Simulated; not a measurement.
**Na2HCl3: what a guessed cell relaxes into**

The task: take a trial cell of Na2HCl3 to zero force and stress.

Computed with an electronic-structure code (DFT PBE, scalar-relativistic, plane waves, PAW, unless a step's input says otherwise).

### Step 1. The system as given

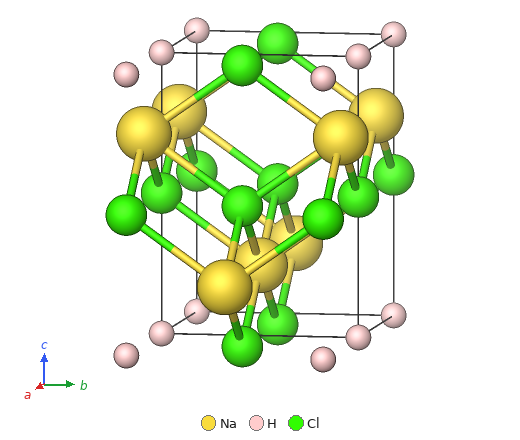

Start, viewed slightly off an axis; sodium yellow, hydrogen pink, chlorine green. 2×1×1 cells are drawn. Atoms on the faces are drawn again on the opposite ones.

As a file:

```
CELL_PARAMETERS angstrom
4.66383 0.00000 0.00000
0.00000 4.66383 0.00000
0.00000 0.00000 6.59565
ATOMIC_POSITIONS crystal
Na 0.50000 0.00000 0.75000
Na 0.00000 0.50000 0.25000
H 0.00000 0.00000 0.00000
Cl 0.50000 0.50000 0.50000
Cl 0.00000 0.00000 0.50000
Cl 0.50000 0.50000 0.00000
```

A structure generator made this guess: ordered mixture on the anion sites of fluorite (P-4m2, No. 115). The dimensions are guesses.

### Step 2. The guess as it stands, on a coarse mesh

input.yaml

```yaml
crystal:
  lattice:
    - [4.66382847, 0.0, 0.0]
    - [0.0, 4.66382847, 0.0]
    - [0.0, 0.0, 6.59564948]
  atoms:
    - { symbol: Na, position: [0.5, 0.0, 0.75] }
    - { symbol: Na, position: [0.0, 0.5, 0.25] }
    - { symbol: H, position: [0.0, 0.0, 0.0] }
    - { symbol: Cl, position: [0.5, 0.5, 0.5] }
    - { symbol: Cl, position: [0.0, 0.0, 0.5] }
    - { symbol: Cl, position: [0.5, 0.5, 0.0] }
basis:
  ecutwfc: 420
kpoints:
  mp_grid: { grid: [4, 4, 4] }
hamiltonian:
  xc: pbe
scf:
  occupations: { method: gaussian, width: 0.1 }
  lower_state_search: "off"
output:
  forces: true
  stress: true
  eigenvalues: true
```

The run is started by

```console
$ dft run input.yaml --threads 1 --pin off --max-ram 2560MiB --backend cpu --events-out ev --progress --plain --runs-dir out
```

Log, shortened:

```text
Warning: RAYON_NUM_THREADS=1 ignored (pool sized by the plan → 1); use --threads N
[...]
Pseudopotentials: kind: paw
Pseudopotential: Na, paw, valence charge 9, recommended cutoff 420 eV (normal), Na.paw
Pseudopotential: H, paw, valence charge 1, recommended cutoff 420 eV (normal), H.paw
Pseudopotential: Cl, paw, valence charge 7, recommended cutoff 420 eV (normal), Cl.paw
Functional definition: PBE
[...]
Crystal: 6 atoms, lattice volume = 143.464 Å³
Basis set: ecut = 420 eV, 2799 PW (Γ), exchange–correlation on 64×64×90 points (8 copies of the dense FFT grid, shifted against one another)
Bands: 26, of which v1, the nominal top of the filled ones, is band 20 counted from 1 (19 counted from 0)
Symmetry: 8 space group operations
[...]
SCF converged after 12 iterations
Free energy (F): -6230.477155 eV
[...]
E sigma→0 (E₀):  -6230.451221 eV
Entropy (-TS):   -0.051868 eV (-8.645 meV/atom)
Fermi energy:    0.223080 eV
[...]
--- Forces (eV/Å), atoms counted from 1 ---
  atom   1  Na    -0.00000000     0.00000000    -0.06348299
  atom   2  Na    -0.00000000     0.00000000     0.06348299
  atom   3  H     -0.00000000     0.00000000     0.00000000
  atom   4  Cl    -0.00000000     0.00000000     0.00000000
  atom   5  Cl    -0.00000000     0.00000000     0.00000000
  atom   6  Cl    -0.00000000     0.00000000     0.00000000
[...]
--- Stress (GPa, compression-positive) ---
       -0.477626       0.000000       0.000000
        0.000000      -0.477626       0.000000
        0.000000       0.000000      -0.514225
  P = ⅓ Tr σ = -0.4898 GPa (-4.898 kbar)
--- Band table (eV; the first three rows and the last of 18) ---
[... band rows left out ...]
[...]
```

Wall time 8.4 s (1 thread of Intel Xeon at 2.70GHz, shared host); peak memory 0.36 GiB.

From the probe: pressure -0.5 GPa, largest force 0.06 eV/Å, gap on this mesh none (metal). The relaxation goes to the converged mesh at once.

[end of part 1 of 3]
